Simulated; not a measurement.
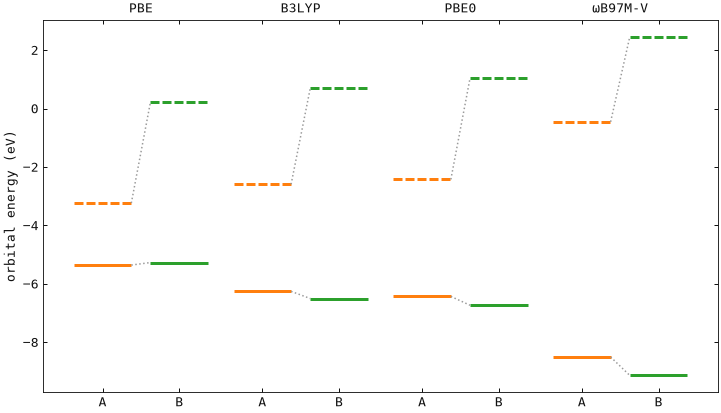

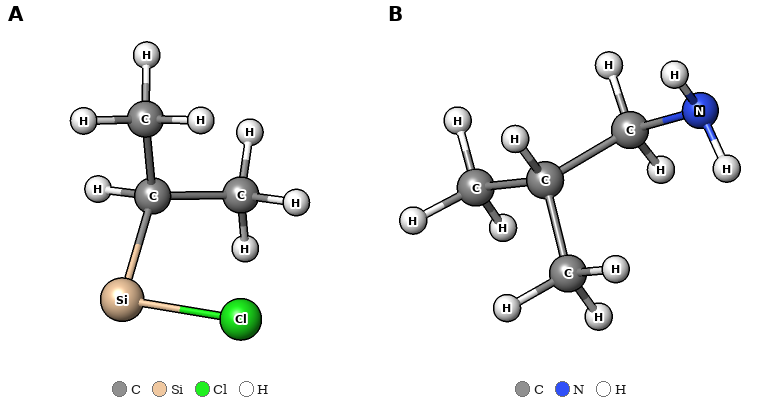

One change: A, C₃H₇ClSi (SMILES CC(C)[Si]Cl), becomes B, C₄H₁₁N (SMILES CC(C)CN). SiCl (bound through Si) on C is replaced by CH₄N (bound through C). HOMO (solid) and LUMO (dashed) computed in def2-TZVPP at PBE0-D4/def2-TZVP geometries, both minima by their frequencies, gas phase. Empty levels above zero depend strongly on the basis.

> What does the change do to HOMO and LUMO?

PBE: the HOMO rises by 0.09 eV, the LUMO rises by 3.46 eV, and the separation goes from 2.12 to 5.50 eV. B3LYP: the HOMO falls by 0.25 eV, the LUMO rises by 3.29 eV, and the separation goes from 3.66 to 7.20 eV. PBE0: the HOMO falls by 0.30 eV, the LUMO rises by 3.46 eV, and the separation goes from 4.01 to 7.77 eV. ωB97M-V: the HOMO falls by 0.63 eV, the LUMO rises by 2.91 eV, and the separation goes from 8.05 to 11.60 eV.

> Do the functionals agree on the effect?

Not on every direction; the HOMO shift lies between −0.63 and 0.09 eV and the LUMO shift between 2.91 and 3.46 eV, while the separations themselves differ by up to 6.1 eV between functionals.

Known limits of this run: one conformer of each flexible molecule.
